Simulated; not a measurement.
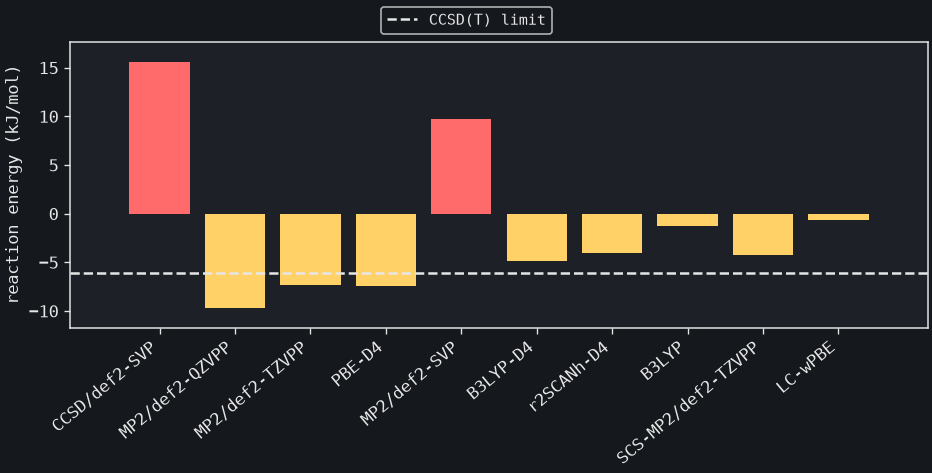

Electronic reaction energy of C₂H₈N₂ (CC(N)N) + H₂S (S) → C₂H₇NS (CC(N)S) + NH₃ (N) (SMILES in brackets) at several levels (functionals in def2-TZVPP unless a basis is named), isolated molecules at PBE0-D4 triple-zeta geometries, minima by their frequencies, no zero-point or thermal terms. The line is frozen-core CCSD(T) at the basis limit (MP2 extrapolated from triple and quadruple zeta, plus CCSD(T) less MP2 in a smaller set). No dispersion term is added to B3LYP and LC-wPBE. The distance of CCSD/def2-SVP, MP2/def2-QZVPP, MP2/def2-TZVPP, MP2/def2-SVP and SCS-MP2/def2-TZVPP to the limit includes basis error. The limit lies 4.1 kJ/mol from CCSD(T)/def2-TZVPP, so the line itself is uncertain by a part of that.

What do zero-point energy and temperature add?

Zero-point change 3.1 kJ/mol; at 298.15 K and 1 bar the CCSD(T) limit plus thermal terms gives an enthalpy of reaction of −1.8 and a free energy of −2.2 kJ/mol (harmonic PBE0-D4 modes, ideal gas).

What range do the values span, the line included?

From −9.7 kJ/mol (MP2/def2-QZVPP) to 15.6 kJ/mol (CCSD/def2-SVP).
